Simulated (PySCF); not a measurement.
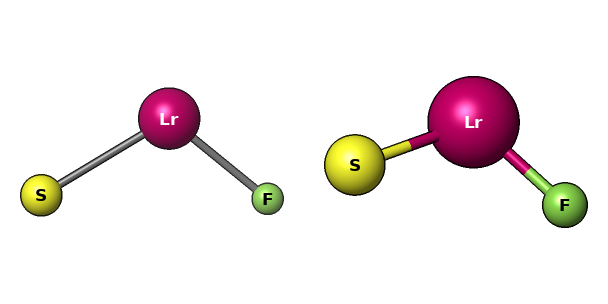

Both panels show the same species.

The species is neutral and a spin singlet. The geometry was computed by an optimisation with PBE0/RSC97/def2-SVP with core potentials.

Count the atoms of each element.

Answer. LrSF, 3 atoms: 1 lawrencium, 1 sulfur and 1 fluorine.

Count the bonded pairs by element.

Answer. 1 Lr–S, 1 F–Lr. Sticks follow a distance rule.

Give the symmetry (Schoenflies symbol).

Answer. Cs.

More results for the same structure follow; atom numbers are the same in all pictures, views and colours differ.

Shape

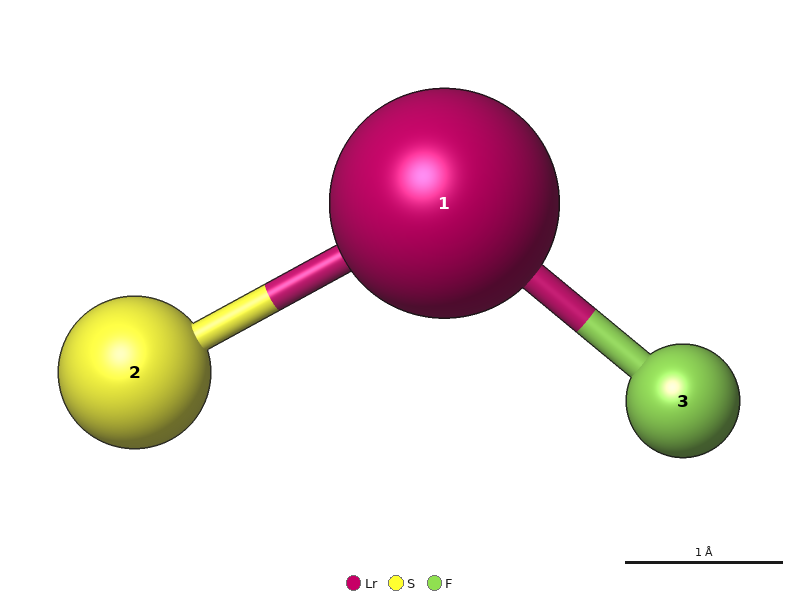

The atoms are numbered.

What are the angles S2–Lr1–F3?

```
    angle  degrees
S2–Lr1–F3    110.6
```

Vibrations

Harmonic vibrations computed with RKS-based PBE0, Lr Stuttgart RSC 1997 with ECP60, S def2-SVP, F def2-SVP; scalar-relativistic core potentials; density fitting (PySCF 2.14.0) at a stationary point of the same level.

List the wavenumbers.

Answer. 3 modes: 140, 436, 585 cm⁻¹.

Charges

The questions are on atomic polar tensor charges. Properties computed with RKS-based PBE0, Lr Stuttgart RSC 1997 with ECP60, S def2-SVP, F def2-SVP; scalar-relativistic core potentials; density fitting (PySCF 2.14.0).

List the atomic polar tensor charges.

| atom | value (e) |
| --- | --- |
| Lr1 | 1.40 |
| S2 | −0.73 |
| F3 | −0.67 |

Dipole moment

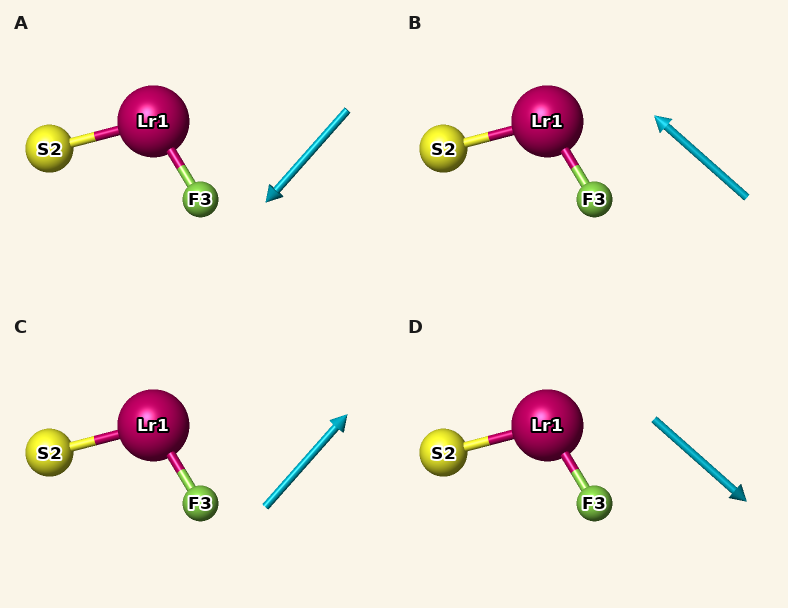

The same molecule four times, each with an arrow. Properties computed with RKS-based PBE0, Lr Stuttgart RSC 1997 with ECP60, S def2-SVP, F def2-SVP; scalar-relativistic core potentials; density fitting (PySCF 2.14.0).

Which arrow points along the dipole moment, from the negative to the positive end?

Answer. C. The dipole moment is 7.57 D; it points from the side of S2 to the side of Lr1 (the outermost atoms at the two ends).

The search tried a few shapes and spins; others may lie lower.

Time and hardware: the PySCF run behind this (3 atoms in its input) took 77 s of wall time on 2 threads of Arm Neoverse V2. The host was shared with other jobs.
